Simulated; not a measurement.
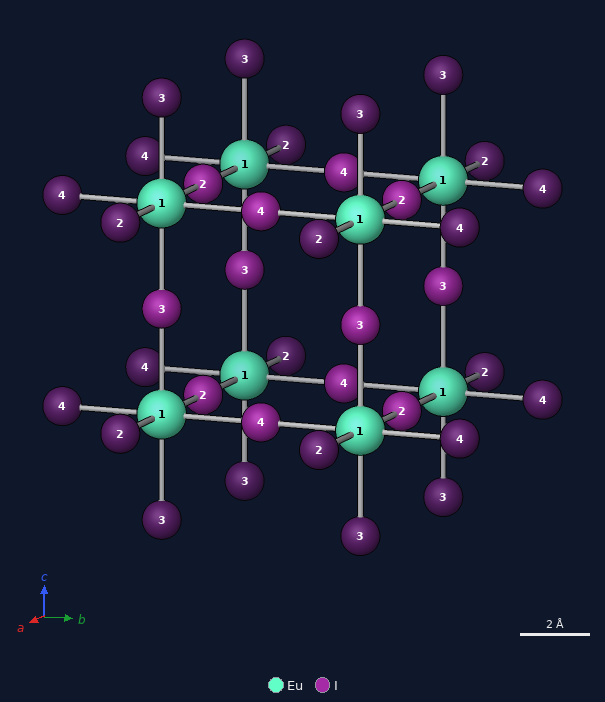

**Figure 1.** The structure (ball-and-stick view of the cell of the calculation, seen slightly off an axis; neighbours outside the cell are drawn fainter; atoms are numbered from 1 in the order of the input). An atom can appear more than once, as a periodic image. Near neighbours in the periodic cell (some may lie outside the picture): Eu has 6 I at 3.12 Å; I has 2 Eu at 3.12 Å.

**Run report: EuI$_{3}$, single-point calculation**

- system: EuI$_{3}$ (Pm-3m, 4 atoms in the cell)
- method: DFT r2SCAN, scalar-relativistic, plane waves, PAW

The structure was built on a prototype by a generator; it need not be a known phase. The run did not end well. Figures and captions count atoms from 1; the log counts them from 0 in places.

### The input
```yaml
crystal:
  lattice:
    - [6.2469248792, 0.0, 0.0]
    - [0.0, 6.2469248792, 0.0]
    - [0.0, 0.0, 6.2469248792]
  atoms:
    - { symbol: Eu, position: [0.0, 0.0, 0.0], spin: 6.0 }
    - { symbol: I, position: [0.5, 0.0, 0.0] }
    - { symbol: I, position: [0.0, 0.0, 0.5] }
    - { symbol: I, position: [0.0, 0.5, 0.0] }
basis:
  ecutwfc: 500
  ecutrho_ratio: 4
kpoints:
  mp_grid: { grid: [6, 6, 6] }
hamiltonian:
  xc: r2scan
scf:
  occupations: { method: gaussian, width: 0.05 }
output:
  forces: true
  stress: true
  eigenvalues: true
  populations: true
  hubbard: { sites: [{ species: Eu, l: f }] }
  write_density: true
  write_potential: true
  elf: true
  volumetric_format: npy
magnetization:
  spin_polarized: true
```

Machine: 2 threads of Arm Neoverse V1, 24 GiB of memory available, shared host.

Command:
```bash
dft run input.yaml --threads 2 --pin off --max-ram 2662MiB --backend cpu --events-out ev --progress --plain --runs-dir out
```

### The program's output
```
Warning: where an SCF of this run starts from atoms to list the orders of its open shells, Eu (site 0, from 0) starts with 6.32 μB on its 4f shell, in the place of the 6.00 μB that the deck gives it: an open f shell starts with all that it can hold by Hund's first rule. To start from spheres of the given moment, type scf.initial_density.shell_occupations: []
Eu: projections on atomic orbitals take those of the free atom [Kr 4d10] 4f7 5s2 5p6 5d0 6s2, of charge +0.00 (hamiltonian.pseudopotentials.projection_atoms); the dataset's partial waves leave at most 1.0e-3 of an orbital's norm unspanned inside its sphere
Engine: dft, aarch64-unknown-linux-gnu
Pseudopotentials: kind: paw
Pseudopotential: Eu, paw, valence charge 17, recommended cutoff 500 eV (meta_gga), Eu.paw
Pseudopotential: I, paw, valence charge 17, recommended cutoff 500 eV (meta_gga), I.paw
Functional definition: r2SCAN
  parameter k0 = 0.174
  parameter k1 = 0.065
  parameter a1 = 4.9479
  exchange = r2scan_x(k0 = k0, k1 = k1, a1 = a1)
  correlation = r2scan_c
Crystal: 4 atoms, lattice volume = 243.780 Å³
Basis set: ecut = 500 eV, 6187 PW (Γ), exchange–correlation on 192×192×192 points (64 copies of the dense FFT grid, shifted against one another)
Bands: 45, of which v1, the nominal top of the filled ones, is band 34 counted from 1 (33 counted from 0)
Symmetry: 48 space group operations
Space group: Pm-3m (ITA 221), of the structure as read, at distance tolerance 6.2e-5 Å
Magnetic group: BNS 221.92 (UNI 1594), of the structure as read, at distance tolerance 6.2e-5 Å
k-points: 20 of 216
Non-local potential: Eu, projectors of the file, l = 0: 3, l = 1: 2, l = 2: 2, l = 3: 3
Non-local potential: I, projectors of the file, l = 0: 2, l = 1: 2, l = 2: 2, l = 3: 2
PAW form: soft (Blöchl's): semilocal exchange-correlation on the pseudo side does not see the compensation charge
PAW frozen core: Eu, regenerated for the run's functional (the file was generated under x = pbe(κ = 0.804, μ = 0.2195149727645171), c = pbe(β = 0.06672455060314922))
PAW frozen core: I, regenerated for the run's functional (the file was generated under x = pbe(κ = 0.804, μ = 0.2195149727645171), c = pbe(β = 0.06672455060314922))
PAW one-centre angular grid: Eu, 2702 points (default); XC on 160 Gauss nodes
PAW one-centre angular grid: I, 590 points (default); XC on 160 Gauss nodes
Initial density: superposition of atomic densities (chi_scale 0.1, normalization cell)
Starting moments: Σ|m| = 6 μB on 1 of 4 sites
Initial wavefunctions: pseudopotential atomic-orbital guess
Functional: x = r2scan, c = r2scan; τ floored in thin density (d = 2e-4 eV/Å³)
iter 1 solved again at ethr=7.18e-4 eV; its pass at ethr=3.10e-3 eV (dr2=4.89e-1 eV) is discarded
SCF iter   1: F=—  HF=-31368.901489 eV  |F-HF|=—  |Δ(HF+E_count)|=         —  Δρ=1.50e-2 (↑1.50e-2 ↓1.08e-2)  dr2=4.76e-1  dr2_τ=5.13e-3  dr2_m=2.98e-1  M=6.115 μB ∫|m|=6.834 μB  β_m=1.00  ethr=7.18e-4  ⟨swp⟩=2.9  Hψ=10386  notcnv=0
Mixer restart at iter 1: flushing history
preconditioner: auto → none  [metal: Δε(μ)=0.011 eV  Ē_g=8.555 eV  σ=0.050 eV  W_gap=0.12  n_scr=32 (ndim 8)  ℏωp=13.0 eV  f_vac=0.325  D(μ)=16.04/eV (n_scr^D=170)  sad-step TF]
SCF iter   2: F=—  HF=-31369.072170 eV  |F-HF|=—  |Δ(HF+E_count)|=   1.71e-1  Δρ=4.71e-3 (↑4.29e-3 ↓4.71e-3)  dr2=3.03e-1  dr2_τ=3.00e-3  dr2_m=1.61e-3  M=6.002 μB ∫|m|=6.964 μB  β_m=1.00  ethr=7.01e-4  ⟨swp⟩=3.2  Hψ=3281  notcnv=0  defer=126  κ⁻¹=1.0e0(r=1)
SCF iter   3: F=—  HF=-31369.108679 eV  |F-HF|=—  |Δ(HF+E_count)|=   3.65e-2  Δρ=3.60e-3 (↑3.60e-3 ↓2.85e-3)  dr2=9.21e-2  dr2_τ=8.12e-4  dr2_m=2.16e-3  M=6.000 μB ∫|m|=7.085 μB  β_m=1.00  ethr=4.45e-4  ⟨swp⟩=3.2  Hψ=2833  notcnv=0  defer=126  κ⁻¹=3.3e-1(r=2)
SCF iter   4: F=—  HF=-31369.215677 eV  |F-HF|=—  |Δ(HF+E_count)|=         —  Δρ=1.70e-3 (↑1.63e-3 ↓1.70e-3)  dr2=2.51e-2  dr2_τ=3.33e-4  dr2_m=1.08e-4  M=6.000 μB ∫|m|=7.168 μB  β_m=1.00  ethr=1.35e-4  ⟨swp⟩=2.9  Hψ=3045  notcnv=0  defer=126
Mixer restart at iter 4: flushing history
SCF iter   5: F=—  HF=-31369.257525 eV  |F-HF|=—  |Δ(HF+E_count)|=   4.18e-2  Δρ=1.18e-3 (↑1.18e-3 ↓1.14e-3)  dr2=1.13e-2  dr2_τ=1.79e-4  dr2_m=2.01e-5  M=6.000 μB ∫|m|=7.178 μB  β_m=1.00  ethr=3.69e-5  ⟨swp⟩=2.7  Hψ=2880  notcnv=0  defer=126  κ⁻¹=1.0e0(r=1)
SCF iter   6: F=—  HF=-31369.316788 eV  |F-HF|=—  |Δ(HF+E_count)|=   5.93e-2  Δρ=9.87e-4 (↑9.87e-4 ↓3.32e-4)  dr2=2.34e-3  dr2_τ=2.64e-5  dr2_m=4.25e-4  M=6.000 μB ∫|m|=7.224 μB  β_m=1.00  ethr=1.66e-5  ⟨swp⟩=3.1  Hψ=3230  notcnv=0  defer=128  κ⁻¹=7.4e-2(r=2)
SCF iter   7: F=—  HF=-31369.325075 eV  |F-HF|=—  |Δ(HF+E_count)|=   8.29e-3  Δρ=8.48e-4 (↑8.48e-4 ↓3.10e-4)  dr2=1.77e-3  dr2_τ=2.97e-5  dr2_m=2.77e-4  M=6.000 μB ∫|m|=7.237 μB  β_m=1.00  ethr=3.44e-6  ⟨swp⟩=2.0  Hψ=2840  notcnv=0  defer=128  κ⁻¹=6.1e-3(r=3)
SCF iter   8: F=—  HF=-31369.336453 eV  |F-HF|=—  |Δ(HF+E_count)|=   1.14e-2  Δρ=5.40e-4 (↑5.40e-4 ↓2.47e-4)  dr2=8.27e-4  dr2_τ=1.21e-5  dr2_m=7.18e-5  M=6.000 μB ∫|m|=7.259 μB  β_m=1.00  ethr=2.60e-6  ⟨swp⟩=2.5  Hψ=2876  notcnv=0  defer=128  κ⁻¹=1.7e-3(r=4)
SCF iter   9: F=—  HF=-31369.345038 eV  |F-HF|=—  |Δ(HF+E_count)|=   8.59e-3  Δρ=3.93e-4 (↑3.93e-4 ↓1.14e-4)  dr2=3.66e-4  dr2_τ=3.11e-6  dr2_m=6.33e-5  M=6.000 μB ∫|m|=7.288 μB  β_m=1.00  ethr=1.22e-6  ⟨swp⟩=2.8  Hψ=3178  notcnv=0  defer=128  κ⁻¹=5.8e-4(r=5)
SCF iter  10: F=—  HF=-31369.348400 eV  |F-HF|=—  |Δ(HF+E_count)|=   3.36e-3  Δρ=2.02e-4 (↑2.02e-4 ↓7.54e-5)  dr2=9.80e-5  dr2_τ=9.67e-7  dr2_m=1.69e-5  M=6.000 μB ∫|m|=7.306 μB  β_m=1.00  ethr=5.39e-7  ⟨swp⟩=2.9  Hψ=3129  notcnv=0  defer=128  κ⁻¹=3.6e-4(r=6)
SCF iter  11: F=—  HF=-31369.349535 eV  |F-HF|=—  |Δ(HF+E_count)|=   1.13e-3  Δρ=7.72e-5 (↑7.72e-5 ↓2.67e-5)  dr2=1.36e-5  dr2_τ=1.06e-7  dr2_m=2.56e-6  M=6.000 μB ∫|m|=7.321 μB  β_m=1.00  ethr=1.44e-7  ⟨swp⟩=3.3  Hψ=3310  notcnv=0  defer=128  κ⁻¹=7.3e-5(r=7)
SCF iter  12: F=—  HF=-31369.349642 eV  |F-HF|=—  |Δ(HF+E_count)|=   1.07e-4  Δρ=1.32e-5 (↑1.32e-5 ↓9.48e-6)  dr2=7.27e-7  dr2_τ=9.62e-9  dr2_m=1.08e-7  M=6.000 μB ∫|m|=7.327 μB  β_m=1.00  ethr=2.01e-8  ⟨swp⟩=3.6  Hψ=3439  notcnv=0  defer=127  κ⁻¹=3.6e-5(r=8)
SCF iter  13: F=—  HF=-31369.349644 eV  |F-HF|=—  |Δ(HF+E_count)|=   1.57e-6  Δρ=7.10e-6 (↑7.10e-6 ↓1.97e-6)  dr2=1.39e-7  dr2_τ=5.56e-10  dr2_m=2.38e-8  M=6.000 μB ∫|m|=7.326 μB  β_m=1.00  ethr=1.07e-9  ⟨swp⟩=3.4  Hψ=3071  notcnv=0  defer=127  κ⁻¹=6.0e-6(r=8)
SCF iter  14: F=—  HF=-31369.349644 eV  |F-HF|=—  |Δ(HF+E_count)|=   6.70e-7  Δρ=2.06e-6 (↑2.06e-6 ↓1.15e-6)  dr2=1.37e-8  dr2_τ=1.52e-10  dr2_m=1.50e-9  M=6.000 μB ∫|m|=7.326 μB  β_m=1.00  ethr=2.04e-10  ⟨swp⟩=2.9  Hψ=2830  notcnv=0  defer=127  κ⁻¹=6.1e-6(r=8)
SCF iter  15: F=—  HF=-31369.349645 eV  |F-HF|=—  |Δ(HF+E_count)|=   6.84e-8  Δρ=8.33e-7 (↑8.33e-7 ↓4.57e-7)  dr2=1.73e-9  dr2_τ=2.86e-11  dr2_m=3.19e-10  M=6.000 μB ∫|m|=7.326 μB  β_m=1.00  ethr=2.02e-11  ⟨swp⟩=2.7  Hψ=2614  notcnv=0  defer=127  κ⁻¹=8.3e-7(r=8)
SCF iter  16: F=-31369.349644 eV  HF=-31369.349645 eV  |F-HF|=9.69e-8  |Δ(HF+E_count)|=   2.80e-8  Δρ=5.70e-6 (↑5.70e-6 ↓1.13e-7)  dr2=9.78e-8  dr2_τ=5.41e-11  dr2_m=1.81e-8  M=6.000 μB ∫|m|=7.327 μB  ethr=2.54e-12  ⟨swp⟩=14.7  Hψ=12881  notcnv=0
SCF 1 converged in 16 iterations: F = -31369.349644 eV  dr2 = 9.78e-8
  greatest PAW one-centre occupation: 0.999 electrons in one spin orbital (limit 2), on the I atom at site 2 (counted from 0), in its partial waves of l = 2
Symmetry: 16 space group operations
k-points: 40 of 216
Initial density: read from a saved state, or passed on in memory by an earlier SCF of this step, an earlier step, the calling program or the single point that the run made first
Starting moments: Σ|m| = 6 μB on 1 of 4 sites; this step starts from the density that it was given
Initial wavefunctions: those read from a saved state, or passed on in memory by an earlier step or the calling program
iter 1 solved again at ethr=1.44e-10 eV; its pass at ethr=1.47e-6 eV (dr2=9.78e-8 eV) is discarded
SCF iter   1: F=—  HF=-31369.349645 eV  |F-HF|=—  |Δ(HF+E_count)|=         —  Δρ=5.70e-6 (↑5.70e-6 ↓1.13e-7)  dr2=9.78e-8  dr2_τ=5.41e-11  dr2_m=1.81e-8  M=6.000 μB ∫|m|=7.327 μB  ethr=1.44e-10  ⟨swp⟩=1.0  Hψ=16965  notcnv=0
preconditioner: auto → none  [metal: Δε(μ)=0.011 eV  Ē_g=8.590 eV  σ=0.050 eV  W_gap=0.12  n_scr=32 (ndim 8)  ℏωp=13.0 eV  f_vac=0.348  D(μ)=12.24/eV (n_scr^D=92)]
SCF iter   2: F=—  HF=-31369.349647 eV  |F-HF|=—  |Δ(HF+E_count)|=   2.84e-6  Δρ=1.69e-4 (↑1.69e-4 ↓2.33e-6)  dr2=8.71e-5  dr2_τ=5.44e-8  dr2_m=1.56e-5  M=6.000 μB ∫|m|=7.321 μB  β_m=1.20  ethr=1.44e-10  ⟨swp⟩=6.6  Hψ=9187  notcnv=0
SCF iter   3: F=—  HF=-31369.349823 eV  |F-HF|=—  |Δ(HF+E_count)|=   1.75e-4  Δρ=1.43e-3 (↑1.43e-3 ↓5.47e-5)  dr2=5.67e-3  dr2_τ=4.36e-6  dr2_m=1.23e-3  M=6.000 μB ∫|m|=7.367 μB  β_m=1.20  ethr=1.44e-10  ⟨swp⟩=4.5  Hψ=9726  notcnv=0  κ⁻¹=1.0e0(r=1)
SCF iter   4: F=—  HF=-31369.349645 eV  |F-HF|=—  |Δ(HF+E_count)|=   1.78e-4  Δρ=2.48e-5 (↑2.48e-5 ↓4.78e-7)  dr2=1.82e-6  dr2_τ=2.47e-9  dr2_m=3.51e-7  M=6.000 μB ∫|m|=7.327 μB  β_m=1.20  ethr=1.44e-10  ⟨swp⟩=4.5  Hψ=8881  notcnv=0  κ⁻¹=4.8e-6(r=2)
SCF iter   5: F=-31369.349645 eV  HF=-31369.349645 eV  |F-HF|=3.76e-9  |Δ(HF+E_count)|=   5.77e-8  Δρ=1.19e-6 (↑1.19e-6 ↓6.98e-8)  dr2=3.86e-9  dr2_τ=9.73e-12  dr2_m=8.73e-10  M=6.000 μB ∫|m|=7.326 μB  ethr=1.44e-10  ⟨swp⟩=1.7  Hψ=8007  notcnv=0
SCF 2 converged in 5 iterations: F = -31369.349645 eV  dr2 = 3.86e-9
  greatest PAW one-centre occupation: 0.999 electrons in one spin orbital (limit 2), on the I atom at site 1 (counted from 0), in its partial waves of l = 2
Symmetry: 12 space group operations
k-points: 32 of 216
iter 1 solved again at ethr=1.44e-10 eV; its pass at ethr=1.47e-6 eV (dr2=9.78e-8 eV) is discarded
SCF iter   1: F=—  HF=-31369.349645 eV  |F-HF|=—  |Δ(HF+E_count)|=         —  Δρ=5.70e-6 (↑5.70e-6 ↓1.13e-7)  dr2=9.78e-8  dr2_τ=5.41e-11  dr2_m=1.81e-8  M=6.000 μB ∫|m|=7.327 μB  ethr=1.44e-10  ⟨swp⟩=1.0  Hψ=13589  notcnv=0
```

### What the run reported

- outcome: stopped at the time limit
- space group (tolerance 0.01 Å): Pm-3m (221)
- wall time: 3.7 min (CPU time 7.3 min)
- peak memory: 1.9 GiB

### Diagnosis

The run was cut off by its time limit, so the output is incomplete. Notes on the run: the search outside the symmetry group is no proof of a minimum.
